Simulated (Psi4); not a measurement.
**B3LYP/6-31G(d) (spherical functions) run of Si3H8 (trisilane)**

What is the vertical singlet–triplet gap of Si3H8 (trisilane) at B3LYP/6-31G* (spherical functions)? 

The results are computed with Psi4 1.11.

2 further runs of the same task are left out: 2 set aside as unsound or not needed.

## (1) The molecule

Si3H8 has 11 atoms, charge 0, and is taken as a singlet. As SMILES, `[SiH3][SiH2][SiH3]`. The shape is that of a PBE0-D4/def2-TZVP optimisation.

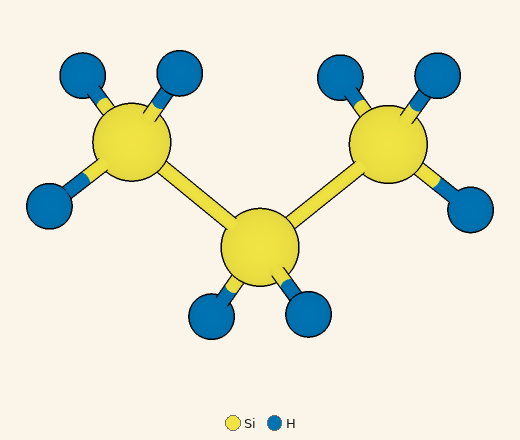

Viewed from a chosen angle; silicon yellow, hydrogen blue.

## (2) A single-point energy at B3LYP/6-31G(d) (spherical functions)

Input file calc.dat:

```
memory 2200 mb

molecule system {
  0 1
  Si
  Si 1 R2
  Si 2 R3 1 A3
  H 1 R4 2 A4 3 D4
  H 1 R5 4 A5 2 D5
  H 1 R6 4 A6 5 D6
  H 2 R7 3 A7 1 D7
  H 2 R8 7 A8 1 D8
  H 3 R9 2 A9 7 D9
  H 3 R10 9 A10 2 D10
  H 3 R11 10 A11 9 D11

  R2 = 2.338317
  R3 = 2.338307
  A3 = 110.38789
  R4 = 1.487629
  A4 = 111.23392
  D4 = 179.99075
  R5 = 1.487755
  A5 = 108.71795
  D5 = 121.00163
  R6 = 1.487749
  A6 = 108.71749
  D6 = 117.98517
  R7 = 1.490174
  A7 = 109.57709
  D7 = 120.7585
  R8 = 1.490176
  A8 = 108.11022
  D8 = 119.37557
  R9 = 1.487758
  A9 = 109.78916
  D9 = -179.46986
  R10 = 1.487756
  A10 = 108.53752
  D10 = 120.00969
  R11 = 1.487625
  A11 = 108.71757
  D11 = -118.09868
  units angstrom
  symmetry c1
}

set {
  basis 6-31G*
  puream true
  e_convergence 1e-09
  d_convergence 1e-08
  scf_type pk
  dft_radial_points 99
  dft_spherical_points 590
}

e_tot, wfn = energy('b3lyp', return_wfn=True)
oeprop(wfn, 'LOWDIN_CHARGES', 'MULLIKEN_CHARGES', 'DIPOLE', title='B3LYP')
```

Started as:

```sh
psi4 -i calc.dat -o calc.out -n 1
```

calc.out:

```text
[...]
  Running in c1 symmetry.
[...]
  Nuclear repulsion =  193.117816004101229
[...]
  Multiplicity = 1
[...]
  Nalpha       = 25
  Nbeta        = 25
[...]
    Number of basis functions: 70
[...]
   @RKS iter   1:  -873.20397986551461   -5.46179e-01   3.96532e-03 ADIIS/DIIS
[...]
   @RKS iter   9:  -873.27740312470428   -4.77485e-12   3.65371e-09 DIIS
[...]
    Orbital Energies [Eh]
    ---------------------
    Doubly Occupied:
       1A    -66.108907     2A    -66.108897     3A    -66.105320
       4A     -5.275701     5A     -5.275676     6A     -5.272474
       7A     -3.633107     8A     -3.633107     9A     -3.633103
      10A     -3.633098    11A     -3.633069    12A     -3.633052
      13A     -3.629931    14A     -3.629771    15A     -3.629753
      16A     -0.580299    17A     -0.537766    18A     -0.488586
      19A     -0.373858    20A     -0.362661    21A     -0.352866
      22A     -0.352263    23A     -0.339379    24A     -0.309662
      25A     -0.284558
[...]
  @RKS Final Energy:  -873.27740312470428
   => Energetics <=
    Nuclear Repulsion Energy =            193.1178160041012291
    One-Electron Energy =               -1593.3727734666761080
    Two-Electron Energy =                 579.9936823918347955
    DFT Exchange-Correlation Energy =     -53.0161280539642732
    Empirical Dispersion Energy =           0.0000000000000000
    VV10 Nonlocal Energy =                  0.0000000000000000
    Total Energy =                       -873.2774031247042785
[...]
 Multipole Moments:
 ------------------------------------------------------------------------------------
     Multipole            Electronic (a.u.)      Nuclear  (a.u.)        Total (a.u.)
 ------------------------------------------------------------------------------------
 L = 1.  Multiply by 2.5417464519 to convert [e a0] to [Debye]
 Dipole X            :          0.0002872           -0.0002493            0.0000379
 Dipole Y            :          0.6965960           -0.6689757            0.0276203
 Dipole Z            :          0.4842615           -0.4650621            0.0191994
 Magnitude           :                                                    0.0336377
[...]
  Mulliken Charges: (a.u.)
   Center  Symbol    Alpha    Beta     Spin     Total
       1    SI     6.91186  6.91186  0.00000  0.17628
       2    SI     6.97119  6.97119  0.00000  0.05761
       3    SI     6.91186  6.91186  0.00000  0.17628
       4     H     0.52601  0.52601  0.00000 -0.05202
       5     H     0.52675  0.52675  0.00000 -0.05350
       6     H     0.52676  0.52676  0.00000 -0.05351
       7     H     0.52303  0.52303  0.00000 -0.04605
       8     H     0.52302  0.52302  0.00000 -0.04605
       9     H     0.52675  0.52675  0.00000 -0.05349
      10     H     0.52676  0.52676  0.00000 -0.05352
      11     H     0.52601  0.52601  0.00000 -0.05202
[...]
```

Wall time 29 s (1 thread of Intel Xeon Platinum 8175M at 2.50GHz (Skylake/Cascade Lake), shared host); peak memory 1.3 GiB.

## (3) The triplet

Input file job.dat:

```
memory 2200 mb

molecule molecule1 {
  0 3
  Si    -1.292570     1.366730    -0.525270
  Si    -0.462570    -0.807300    -0.296320
  Si     1.631930    -0.774400     0.742750
  H     -2.625850     1.367720    -1.185120
  H     -0.354030     2.180440    -1.344070
  H     -1.422540     2.000090     0.814640
  H     -0.343400    -1.440160    -1.640160
  H     -1.410380    -1.620800     0.516390
  H      1.515950    -0.154940     2.090430
  H      2.583820     0.031780    -0.068050
  H      2.179610    -2.149160     0.894770
  symmetry c1
}

set {
  reference uks
  puream true
  e_convergence 1e-09
  d_convergence 1e-08
  scf_type pk
  dft_radial_points 99
  dft_spherical_points 590
  maxiter 100
}

energy_value, wavefunction = energy('b3lyp/6-31G*', return_wfn=True)
oeprop(wavefunction, 'LOWDIN_CHARGES', 'MAYER_INDICES', 'QUADRUPOLE')
```

Started as:

```sh
psi4 -n 1 job.dat job.out
```

job.out:

```text
[...]
  Running in c1 symmetry.
[...]
  Nuclear repulsion =  193.117837117706443
[...]
  Multiplicity = 3
[...]
  Nalpha       = 26
  Nbeta        = 24
[...]
    Number of basis functions: 70
[...]
   @UKS iter   1:  -872.98428196452051   -3.26480e-01   3.71373e-03 DIIS/ADIIS
[...]
   @UKS iter  13:  -873.05056843847456   -1.21645e-11   9.52663e-09 DIIS
[...]
   @S^2 Observed:                2.003606439E+00
[...]
    Orbital Energies [Eh]
    ---------------------
    Alpha Occupied:
       1A    -66.139817     2A    -66.126338     3A    -66.126328
       4A     -5.304801     5A     -5.292086     6A     -5.292061
       7A     -3.668113     8A     -3.659992     9A     -3.659700
      10A     -3.653154    11A     -3.653146    12A     -3.648007
      13A     -3.648004    14A     -3.647930    15A     -3.647928
      16A     -0.610779    17A     -0.557198    18A     -0.506767
      19A     -0.388912    20A     -0.378131    21A     -0.365729
      22A     -0.361940    23A     -0.351564    24A     -0.335550
      25A     -0.327262    26A     -0.066589
    Alpha Virtual:
[...]
  @UKS Final Energy:  -873.05056843847456
   => Energetics <=
    Nuclear Repulsion Energy =            193.1178371177064435
    One-Electron Energy =               -1592.3136556130662029
    Two-Electron Energy =                 579.1287232633836766
    DFT Exchange-Correlation Energy =     -52.9834732064983882
    Empirical Dispersion Energy =           0.0000000000000000
    VV10 Nonlocal Energy =                  0.0000000000000000
    Total Energy =                       -873.0505684384745564
[...]
 Multipole Moments:
 ------------------------------------------------------------------------------------
     Multipole            Electronic (a.u.)      Nuclear  (a.u.)        Total (a.u.)
 ------------------------------------------------------------------------------------
 L = 1.  Multiply by 2.5417464519 to convert [e a0] to [Debye]
 Dipole X            :         -0.4013887            0.3860525           -0.0153362
 Dipole Y            :         -0.7004973            0.6736078           -0.0268895
 Dipole Z            :         -0.2570849            0.2470364           -0.0100485
 Magnitude           :                                                    0.0325456
 L = 2.  Multiply by 1.3450342976 to convert [e a0^2] to [Debye ang]
 Quadrupole XX       :       -351.9704429          316.0258282          -35.9446148
 Quadrupole XY       :        166.6529277         -166.2339316            0.4189961
[...]
```

Run time: 63 s. Hardware: 1 thread of Intel Xeon Platinum 8175M at 2.50GHz (Skylake/Cascade Lake), shared host; peak memory 1.3 GiB.

## (4) What came out

Level: B3LYP/6-31G* (spherical functions).

| quantity | value |
| --- | --- |
| singlet: total energy | -873.27740 Eh |
| singlet: dipole moment | 0.09 D |
| singlet: HOMO energy | -7.74 eV |
| singlet: LUMO energy | 0.02 eV |
| singlet: HOMO–LUMO gap | 7.76 eV |
| triplet: total energy | -873.05057 Eh |
| triplet: dipole moment | 0.08 D |
| triplet: HOMO energy (highest over α and β) | -1.81 eV |
| triplet: ⟨S²⟩ | 2.004 |
| vertical energy of the triplet above the singlet | 6.172 eV |

**Reading.** At this shape the triplet lies 6.17 eV (142 kcal/mol) above the singlet.
